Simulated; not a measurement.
## CH₆AlBr: geometry relaxation

CH₆AlBr, computed with RKS PBE0-D4/def2-SVP.

The input holds or restrains some coordinates. It belongs to a series of runs on one base structure; here: pulled along the bonds that form and break, towards end B. Figures and captions count atoms from 1; the log counts them from 0 in places.

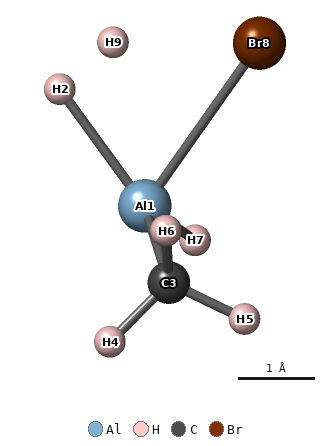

The starting structure (ball-and-stick view, seen at an oblique angle; atoms are numbered from 1 in the order of the input). Sticks mark near contacts.

## Input
```yaml
crystal:
  periodic: [false, false, false]
  atoms:
    - { symbol: Al, position_ang: [0.0, 0.0, 0.0] }
    - { symbol: H, position_ang: [0.0, 0.0, 1.91] }
    - { symbol: C, position_ang: [1.706, 0.0, -0.985] }
    - { symbol: H, position_ang: [2.0356, -1.0462, -1.1552] }
    - { symbol: H, position_ang: [1.5695, 0.508, -1.9624] }
    - { symbol: H, position_ang: [2.4756, 0.5381, -0.3932] }
    - { symbol: H, position_ang: [-1.351, 0.0, -0.78] }
    - { symbol: Br, position_ang: [0.1215, 2.5689, 0.8545] }
    - { symbol: H, position_ang: [0.0455, 0.9622, 2.0002] }
basis:
  gaussian: { orbitals: def2-SVP }
hamiltonian:
  xc: pbe0
  dispersion: d4
relax:
  f_tol: 0.15
  max_steps: 25
  restrain:
    - { distance: [0, 7], at: 2.41, k: 30.0 }
    - { distance: [8, 1], at: 0.66, k: 30.0 }
    - { distance: [0, 1], at: 2.76, k: 30.0 }
    - { distance: [8, 7], at: 2.75, k: 30.0 }
output:
  orbitals: {}
```

Machine: 2 threads of Arm Neoverse V1, 24 GiB of memory available, shared host.

Run as:
```bash
dft run input.yaml --threads 2 --pin off --max-ram 3072MiB --backend cpu --events-out ev --progress --plain --runs-dir out
```

## Log
```
The last accepted step is kept in [file] (removed where the run ends without a failure and the disk answers)
Engine: dft, aarch64-unknown-linux-gnu
Functional definition: PBE0
  parameter a = 0.25
  parameter kappa = 0.804
  parameter beta = 0.06672455060314922
  exchange = (1 - a)*pbe_x(kappa = kappa, mu = beta*pi^2/3) + a*exact_x
  correlation = pbe_c(beta = beta)
994 factors; integrals over basis functions are off by at most 4.2e-4 eV
mean field evaluation 1: about -77748.4883 eV, gradient 4.3e1 eV
mean field evaluation 2: about -77744.3003 eV, gradient 5.4e1 eV
mean field evaluation 4: about -77753.4260 eV, gradient 8.9e-1 eV
mean field evaluation 8: about -77753.4339 eV, gradient 3.0e-2 eV
mean field -77753.43393509 eV, -2857.3859939442 hartree, gradient 1.1e-5 eV, S^2 0.000000; 0 other end points of the search recorded, 0 dependent functions left out
the calculation of the forces begins
reference -77753.43396407 eV, -2857.3859950089 hartree; 30, 30 occupied and 64, 64 virtual orbitals, 994 factors
relax step   1: F+E_penalty+E_count = -77753.57525092 eV  Δ(F+E_penalty+E_count) = +0.000e0 eV  max|allowed force component| = 2.610e0 eV/Å  E_restraint = 22.61958107 eV  max|allowed force component, restraints' pulls added| = 2.901e1 eV/Å  Δτ_max = 0.0000 Å  (24 SCF iters, accepted)
  distance Al 0 - Br 7 = 2.7100 Å
  distance H 8 - H 1 = 0.9675 Å
  distance Al 0 - H 1 = 1.9100 Å
  distance H 8 - Br 7 = 1.9748 Å
these checks for a lower state are left out or cut short: starts, cluster_reference, orbital_swaps, neighbouring_geometries, increment
994 factors; integrals over basis functions are off by at most 4.1e-4 eV
mean field evaluation 16: about -77753.1868 eV, gradient 1.0e1 eV
mean field -77753.86440820 eV, -2857.4018135392 hartree, gradient 9.0e-5 eV, S^2 0.000000; 0 other end points of the search recorded, 0 dependent functions left out
the calculation of the forces begins
reference -77753.86443698 eV, -2857.4018145969 hartree; 30, 30 occupied and 64, 64 virtual orbitals, 994 factors
relax step   2: F+E_penalty+E_count = -77753.99848923 eV  Δ(F+E_penalty+E_count) = -4.232e-1 eV  max|allowed force component| = 3.409e0 eV/Å  E_restraint = 8.31720586 eV  max|allowed force component, restraints' pulls added| = 1.554e1 eV/Å  Δτ_max = 0.1939 Å  (28 SCF iters, accepted)
  distance Al 0 - Br 7 = 2.6473 Å
  distance H 8 - H 1 = 0.7702 Å
  distance Al 0 - H 1 = 2.2444 Å
  distance H 8 - Br 7 = 2.2807 Å
these checks for a lower state are left out or cut short: starts, cluster_reference, orbital_swaps, neighbouring_geometries, increment
994 factors; integrals over basis functions are off by at most 4.5e-4 eV
mean field -77754.29931855 eV, -2857.4177961996 hartree, gradient 4.4e-6 eV, S^2 0.000000; 0 other end points of the search recorded, 0 dependent functions left out
the calculation of the forces begins
reference -77754.29934735 eV, -2857.4177972581 hartree; 30, 30 occupied and 64, 64 virtual orbitals, 994 factors
relax step   3: F+E_penalty+E_count = -77754.43256637 eV  Δ(F+E_penalty+E_count) = -4.341e-1 eV  max|allowed force component| = 3.478e0 eV/Å  E_restraint = 1.72635640 eV  max|allowed force component, restraints' pulls added| = 7.351e0 eV/Å  Δτ_max = 0.1949 Å  (27 SCF iters, accepted)
  distance Al 0 - Br 7 = 2.5181 Å
  distance H 8 - H 1 = 0.6943 Å
  distance Al 0 - H 1 = 2.5234 Å
  distance H 8 - Br 7 = 2.5349 Å
these checks for a lower state are left out or cut short: starts, cluster_reference, orbital_swaps, neighbouring_geometries, increment
994 factors; integrals over basis functions are off by at most 5.2e-4 eV
mean field evaluation 32: about -77754.7314 eV, gradient 2.8e-4 eV
mean field -77754.73137782 eV, -2857.4336740849 hartree, gradient 7.7e-6 eV, S^2 0.000000; 0 other end points of the search recorded, 0 dependent functions left out
the calculation of the forces begins
reference -77754.73140672 eV, -2857.4336751470 hartree; 30, 30 occupied and 64, 64 virtual orbitals, 994 factors
relax step   4: F+E_penalty+E_count = -77754.86285087 eV  Δ(F+E_penalty+E_count) = -4.303e-1 eV  max|allowed force component| = 3.345e0 eV/Å  E_restraint = 0.03763686 eV  max|allowed force component, restraints' pulls added| = 2.504e0 eV/Å  Δτ_max = 0.1945 Å  (27 SCF iters, accepted)
  distance Al 0 - Br 7 = 2.3783 Å
  distance H 8 - H 1 = 0.6910 Å
  distance Al 0 - H 1 = 2.7458 Å
  distance H 8 - Br 7 = 2.7316 Å
these checks for a lower state are left out or cut short: starts, cluster_reference, orbital_swaps, neighbouring_geometries, increment
994 factors; integrals over basis functions are off by at most 5.8e-4 eV
mean field -77754.93369029 eV, -2857.4411089312 hartree, gradient 1.9e-5 eV, S^2 0.000000; 0 other end points of the search recorded, 0 dependent functions left out
the calculation of the forces begins
reference -77754.93371932 eV, -2857.4411099979 hartree; 30, 30 occupied and 64, 64 virtual orbitals, 994 factors
relax step   5: F+E_penalty+E_count = -77755.06309124 eV  Δ(F+E_penalty+E_count) = -2.002e-1 eV  max|allowed force component| = 1.696e0 eV/Å  E_restraint = 0.08369287 eV  max|allowed force component, restraints' pulls added| = 6.071e-1 eV/Å  Δτ_max = 0.1951 Å  (26 SCF iters, accepted)
  distance Al 0 - Br 7 = 2.3797 Å
  distance H 8 - H 1 = 0.7225 Å
  distance Al 0 - H 1 = 2.7743 Å
  distance H 8 - Br 7 = 2.7736 Å
these checks for a lower state are left out or cut short: starts, cluster_reference, orbital_swaps, neighbouring_geometries, increment
994 factors; integrals over basis functions are off by at most 5.9e-4 eV
mean field -77754.98544954 eV, -2857.4430110486 hartree, gradient 6.1e-5 eV, S^2 0.000000; 0 other end points of the search recorded, 0 dependent functions left out
the calculation of the forces begins
reference -77754.98547859 eV, -2857.4430121161 hartree; 30, 30 occupied and 64, 64 virtual orbitals, 994 factors
relax step   6: F+E_penalty+E_count = -77755.11473593 eV  Δ(F+E_penalty+E_count) = -5.164e-2 eV  max|allowed force component| = 1.084e0 eV/Å  E_restraint = 0.15034257 eV  max|allowed force component, restraints' pulls added| = 2.377e0 eV/Å  Δτ_max = 0.1836 Å  (24 SCF iters, rejected (line search))
  distance Al 0 - Br 7 = 2.3819 Å
  distance H 8 - H 1 = 0.7551 Å
  distance Al 0 - H 1 = 2.7489 Å
  distance H 8 - Br 7 = 2.7584 Å
these checks for a lower state are left out or cut short: starts, cluster_reference, orbital_swaps, neighbouring_geometries, increment
994 factors; integrals over basis functions are off by at most 5.8e-4 eV
mean field -77754.97700619 eV, -2857.4427007610 hartree, gradient 4.8e-5 eV, S^2 0.000000; 0 other end points of the search recorded, 0 dependent functions left out
the calculation of the forces begins
reference -77754.97703525 eV, -2857.4427018289 hartree; 30, 30 occupied and 64, 64 virtual orbitals, 994 factors
relax step   7: F+E_penalty+E_count = -77755.10640819 eV  Δ(F+E_penalty+E_count) = -4.332e-2 eV  max|allowed force component| = 1.731e0 eV/Å  E_restraint = 0.07786542 eV  max|allowed force component, restraints' pulls added| = 3.238e-1 eV/Å  Δτ_max = 0.0918 Å  (24 SCF iters, accepted)
  distance Al 0 - Br 7 = 2.3773 Å
  distance H 8 - H 1 = 0.7222 Å
  distance Al 0 - H 1 = 2.7661 Å
  distance H 8 - Br 7 = 2.7646 Å
these checks for a lower state are left out or cut short: starts, cluster_reference, orbital_swaps, neighbouring_geometries, increment
994 factors; integrals over basis functions are off by at most 5.6e-4 eV
mean field -77754.99883087 eV, -2857.4435028032 hartree, gradient 6.0e-5 eV, S^2 0.000000; 0 other end points of the search recorded, 0 dependent functions left out
the calculation of the forces begins
reference -77754.99885990 eV, -2857.4435038700 hartree; 30, 30 occupied and 64, 64 virtual orbitals, 994 factors
relax step   8: F+E_penalty+E_count = -77755.12790050 eV  Δ(F+E_penalty+E_count) = -2.149e-2 eV  max|allowed force component| = 1.771e0 eV/Å  E_restraint = 0.07474197 eV  max|allowed force component, restraints' pulls added| = 4.694e-2 eV/Å  Δτ_max = 0.1000 Å  (22 SCF iters, accepted)
  distance Al 0 - Br 7 = 2.3764 Å
  distance H 8 - H 1 = 0.7216 Å
  distance Al 0 - H 1 = 2.7564 Å
  distance H 8 - Br 7 = 2.7566 Å
994 factors; integrals over basis functions are off by at most 5.6e-4 eV
mean field evaluation 64: about -77754.9920 eV, gradient 3.2e-1 eV
```

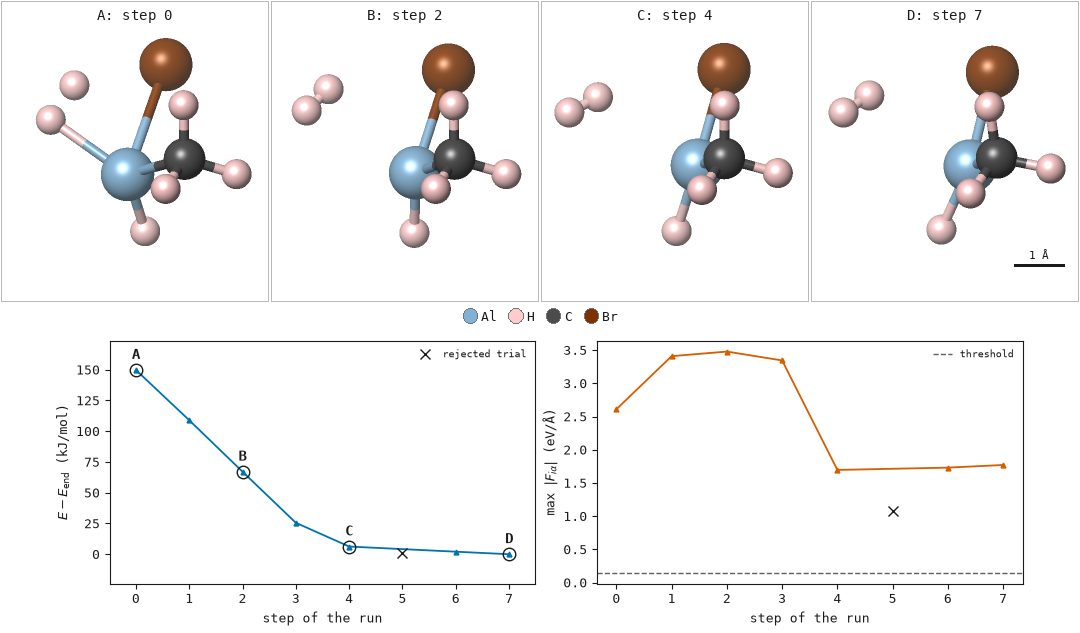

Frames of the restrained relaxation (ball-and-stick view, seen at a tilt) above the curves, on which the letters mark them (the first geometry is step 0 here and step 1 in the log).

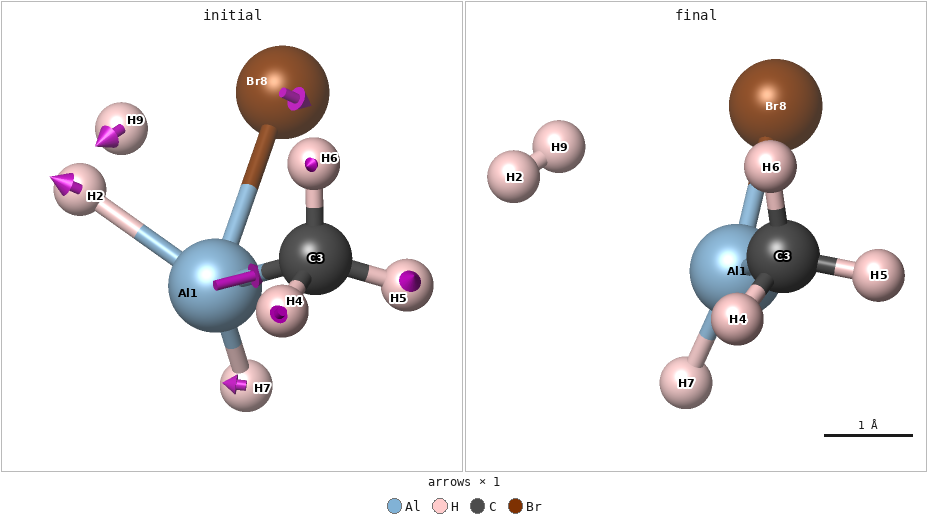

Before (left) and after (right) the restrained relaxation, at one scale (ball-and-stick view, seen at a tilt). The pink arrows give the displacements, at true length. Over 7 geometry steps the energy falls by 149.8 kJ/mol. Largest force component: 2.6 eV/Å at the start, 1.8 eV/Å at the end. The line search rejected the trial step at point 5 (counted from 0) and went back. The atom that moves furthest after the best rigid fit is Al1 (0.73 Å). Largest moves by element: Al 0.73 Å, Br 0.46 Å, H 0.44 Å, C 0.05 Å. Among the contacts that change: Al1–H2 1.910 → 2.756 Å, Al1–Br8 2.710 → 2.376 Å, H2–H9 0.967 → 0.722 Å, Al1–C3 1.970 → 1.942 Å. New bonds form: H2–H9 (0.97 → 0.72 Å). Among the angles that change: C3–Al1–Br8 96.8° → 116.2°, H7–Al1–Br8 101.3° → 115.6°, C3–Al1–H7 120.0° → 128.0°. (Atoms are counted from 1 in the order of the input.)

```
mean field -77754.99883087 eV, -2857.4435028032 hartree, gradient 6.0e-5 eV, S^2 0.000000; 1 other end points of the search recorded, 0 dependent functions left out
the calculation of the forces begins
reference -77754.99885990 eV, -2857.4435038700 hartree; 30, 30 occupied and 64, 64 virtual orbitals, 994 factors
Total energy: -77755.12792953 eV, -2857.4482470917 hartree
Atom 0 at    -0.019429     0.623215    -0.391735 Å, force    -0.002829     0.945749     0.502408 eV/Å
Atom 1 at     0.103029    -0.149305     2.251390 Å, force     0.077360    -1.770953     0.315223 eV/Å
Atom 2 at     1.727149     0.028608    -0.997678 Å, force    -0.041286     0.007882    -0.023311 eV/Å
Atom 3 at     1.801982    -1.067903    -1.077036 Å, force     0.012119     0.021048     0.010209 eV/Å
Atom 4 at     1.904054     0.445946    -2.005495 Å, force     0.015032    -0.028071     0.010325 eV/Å
Atom 5 at     2.538073     0.402186    -0.352742 Å, force    -0.023033    -0.021734     0.005027 eV/Å
Atom 6 at    -1.405603    -0.118455    -0.543078 Å, force     0.004715    -0.008362    -0.001095 eV/Å
Atom 7 at    -0.122803     2.814657     0.521660 Å, force     0.013017    -0.787072    -0.494624 eV/Å
Atom 8 at     0.076247     0.552050     2.083615 Å, force    -0.055093     1.641514    -0.324162 eV/Å
Dipole moment:     0.182029    -0.455171    -0.130298 e Å
```

## Trajectory as extended XYZ (Å, eV, eV/Å), 8 frames, from step=1 to step=8
```
9
Properties=species:S:1:pos:R:3:forces:R:3 step=1 energy=-77753.57525
Al    0.0000    0.0000    0.0000    0.6515   2.6099   0.0294
H     0.0000    0.0000    1.9100    0.0163   0.2916   0.0888
C     1.7060    0.0000   -0.9850    0.1664  -0.7720   0.7502
H     2.0356   -1.0462   -1.1552    0.1994   0.3268  -0.1589
H     1.5695    0.5080   -1.9624   -0.1719  -0.1086   0.3268
H     2.4756    0.5381   -0.3932   -0.1555  -0.1994  -0.2741
H    -1.3510    0.0000   -0.7800   -0.5422  -0.5324   0.3570
Br    0.1215    2.5689    0.8545   -0.1155  -0.6967   0.0652
H     0.0455    0.9622    2.0002   -0.0485  -0.9192  -1.1844
9
Properties=species:S:1:pos:R:3:forces:R:3 step=2 energy=-77753.99849
Al    0.0064    0.1165   -0.1396    0.5753   3.4092   0.5604
H     0.0010    0.0206    2.1028   -0.0520  -1.1652   0.1613
C     1.7176   -0.0043   -0.9882    0.4545  -0.8318   0.4221
H     2.0388   -1.0460   -1.1571    0.2246   0.1549  -0.2001
H     1.5697    0.5065   -1.9600   -0.0194  -0.0595   0.1615
H     2.4760    0.5367   -0.3950   -0.0800  -0.0949  -0.2032
H    -1.3666   -0.0053   -0.7835   -0.9639  -0.6823   0.1013
Br    0.1227    2.6165    0.7233   -0.1520  -1.0639  -0.6153
H     0.0373    0.7898    2.0862    0.0128   0.3335  -0.3880
9
Properties=species:S:1:pos:R:3:forces:R:3 step=3 energy=-77754.43257
Al    0.0149    0.2714   -0.2575    0.0840   2.9092   0.7367
H    -0.0006   -0.0138    2.2497   -0.1623  -3.4785   0.3832
C     1.7295   -0.0138   -0.9884    0.4088  -0.4772   0.0885
H     2.0433   -1.0488   -1.1601    0.1727  -0.0615  -0.1713
H     1.5729    0.5031   -1.9574    0.2426  -0.0853   0.0339
H     2.4767    0.5358   -0.3980    0.0690  -0.0312  -0.1552
H    -1.3873   -0.0203   -0.7828   -0.7861  -0.5925   0.0480
Br    0.1211    2.6399    0.5907   -0.1706  -1.1791  -0.5955
H     0.0322    0.6774    2.1927    0.1419   2.9959  -0.3683
9
Properties=species:S:1:pos:R:3:forces:R:3 step=4 energy=-77754.86285
Al    0.0093    0.4483   -0.3382   -0.3204   1.3276   0.3505
H    -0.0034   -0.0794    2.3564   -0.1615  -3.3447   0.4320
C     1.7395   -0.0225   -0.9876   -0.0614   0.0121   0.0138
H     2.0427   -1.0588   -1.1615    0.0034  -0.1135  -0.0391
H     1.6100    0.4909   -1.9639    0.3723  -0.1001  -0.0792
H     2.4919    0.5300   -0.4104    0.1675  -0.0330  -0.0920
H    -1.4248   -0.0584   -0.7669    0.0052  -0.1537   0.2010
Br    0.1072    2.6755    0.4902   -0.1585  -0.7068  -0.3622
H     0.0303    0.6054    2.2708    0.1534   3.1122  -0.4248
9
Properties=species:S:1:pos:R:3:forces:R:3 step=5 energy=-77755.06309
Al   -0.0003    0.5818   -0.3399   -0.1047   0.7326   0.3236
H     0.0289   -0.1514    2.3356   -0.0171  -1.6965   0.4481
C     1.7351   -0.0181   -0.9717   -0.1523   0.4581  -0.2730
H     1.9764   -1.0852   -1.0848   -0.1445   0.0377   0.0790
H     1.7139    0.4393   -1.9916    0.1970  -0.2314   0.1793
H     2.5340    0.5068   -0.4267    0.0767  -0.0992   0.0038
H    -1.4229   -0.0760   -0.6315    0.1593   0.0800   0.1322
Br    0.0002    2.8053    0.5079   -0.0392  -0.8758  -0.4360
H     0.0374    0.5286    2.0915    0.0249   1.5945  -0.4569
9
Properties=species:S:1:pos:R:3:forces:R:3 step=6 energy=-77755.11474 accepted=F
Al    0.0049    0.5489   -0.3733   -0.1423   1.0840   0.4901
H     0.0125   -0.1401    2.2878    0.0104  -0.4664   0.0326
C     1.7411   -0.0012   -1.0132    0.1267   0.2305  -0.2435
H     1.9334   -1.0769   -1.1383   -0.0520   0.0079   0.0328
H     1.7944    0.4720   -2.0217    0.0816  -0.1865   0.1915
H     2.5478    0.4617   -0.4193   -0.0528  -0.1071  -0.0308
H    -1.4178   -0.1062   -0.5982    0.0619  -0.0438   0.0671
Br   -0.0138    2.7588    0.5154   -0.0381  -0.7945  -0.4765
H     0.0002    0.6140    2.2498    0.0046   0.2759  -0.0633
9
Properties=species:S:1:pos:R:3:forces:R:3 step=7 energy=-77755.10641
Al   -0.0132    0.5937   -0.3653   -0.0590   0.8457   0.3962
H     0.0561   -0.1522    2.2974   -0.0008  -1.7312   0.3741
C     1.7293    0.0040   -0.9856   -0.1229   0.2980  -0.1691
H     1.9016   -1.0764   -1.0765   -0.0537  -0.0578   0.0259
H     1.8048    0.4483   -2.0009    0.0809  -0.1446   0.0794
H     2.5317    0.4662   -0.3942    0.0757  -0.0434   0.0605
H    -1.4248   -0.0976   -0.5918    0.1001   0.0435   0.0746
Br   -0.0424    2.8038    0.5102   -0.0343  -0.8227  -0.4546
H     0.0597    0.5412    2.0955    0.0139   1.6125  -0.3869
9
Properties=species:S:1:pos:R:3:forces:R:3 step=8 energy=-77755.12790
Al   -0.0194    0.6232   -0.3917   -0.0028   0.9457   0.5024
H     0.1030   -0.1493    2.2514    0.0774  -1.7710   0.3152
C     1.7271    0.0286   -0.9977   -0.0413   0.0079  -0.0233
H     1.8020   -1.0679   -1.0770    0.0121   0.0210   0.0102
H     1.9041    0.4459   -2.0055    0.0150  -0.0281   0.0103
H     2.5381    0.4022   -0.3527   -0.0230  -0.0217   0.0050
H    -1.4056   -0.1185   -0.5431    0.0047  -0.0084  -0.0011
Br   -0.1228    2.8147    0.5217    0.0130  -0.7871  -0.4946
H     0.0762    0.5521    2.0836   -0.0551   1.6415  -0.3242
```

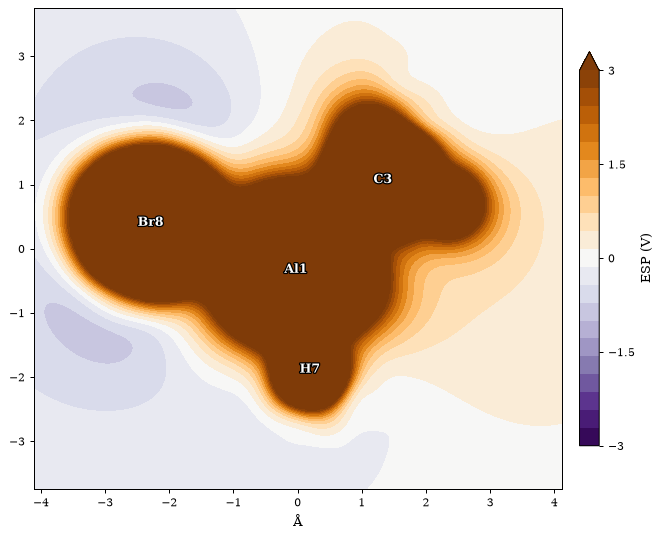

Molecular electrostatic potential on the plane of atoms C3, Al1 and Br8. The section cuts through Al, C, H and Br sites.

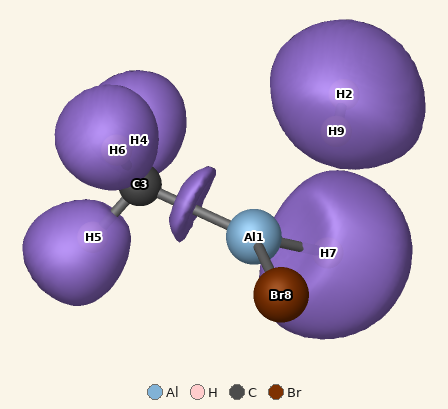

Isosurface of the ELF at 0.9 (purple), seen at a tilt. Only the valence region is drawn (cores and ρ < 0.01 e/Å³ removed). Along the contacts the grid gives the following. C–Al (1.94 Å): the ELF peaks at about 0.95 between the atoms (a polar covalent bond).

## Results in brief

| quantity | value |
| --- | --- |
| outcome | converged under the restraints of the input |
| total energy | −77755.1279 eV |
| mean-field energy | −77754.9989 eV |
| largest force (length of the vector) at the end, held atoms and coordinates included | 1.800 eV/Å |
| wall time | 20 s (CPU time 38 s) |
| peak memory | 0.2 GiB |
